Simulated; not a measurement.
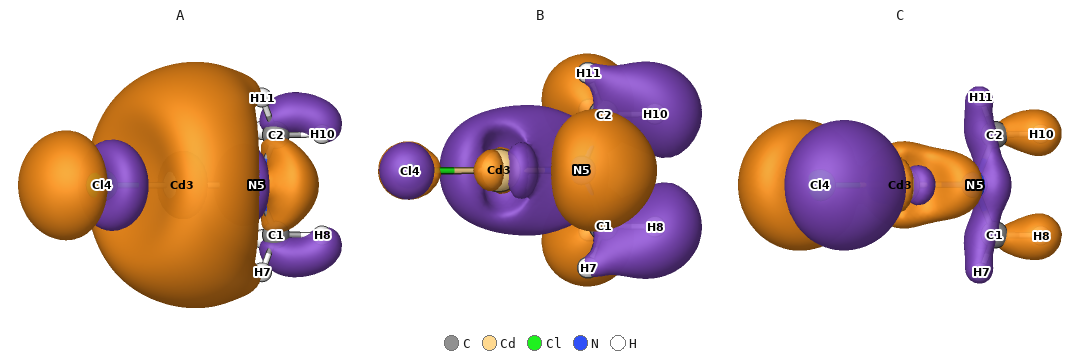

*C2H6CdClN (SMILES C[N](C)[Cd][Cl]). Three frontier orbitals at ±0.05 Å⁻³ᐟ² (orange and purple are the two phases), in no order.*

Geometry: PBE0-D4/def2-SVP; core potentials replace the inner electrons of Cd.

Level of theory: isolated molecule in a Gaussian basis; Kohn-Sham density functional theory, functional PBE0.

```xyz
11

C    -1.1727    0.4152   -0.5405
C     0.3276   -1.3229    0.1445
Cd    1.3528    1.4345    0.7050
Cl    2.8690    3.0062    1.3718
N    -0.0416    0.0614    0.2749
H    -1.0101    0.2778   -1.6330
H    -1.4726    1.4638   -0.3829
H    -2.0508   -0.2093   -0.2753
H     0.6290   -1.6211   -0.8845
H    -0.5242   -1.9779    0.4218
H     1.1590   -1.5848    0.8188
```

Which picture is the HOMO−1, the HOMO and the LUMO?

C is the HOMO−1 (−8.60 eV). Its weight (Hirshfeld) is mainly on Cl4 (about 85 %) and Cd3 (about 10 %); largely a lone pair of Cl4. B is the HOMO (−6.05 eV). By Hirshfeld shares it lies mainly on N5 (about 55 %), Cd3 (about 10 %), C1 (about 10 %) and C2 (about 10 %). A is the LUMO (−1.44 eV). Its weight (Hirshfeld) is mainly on Cd3 (about 55 %), Cl4 (about 20 %) and N5 (about 10 %).

What is the HOMO–LUMO gap?

4.61 eV between the orbital energies.

Timing: the run behind this (11 atoms in its input) needed 12 s of wall time on 2 threads of Arm Neoverse V2. Launch command: `dft run input.yaml --threads 2 --pin off --max-ram 5220MiB --events-out events.jsonl --progress --plain --runs-dir runs`. The host was shared with other jobs. The program was a development build.
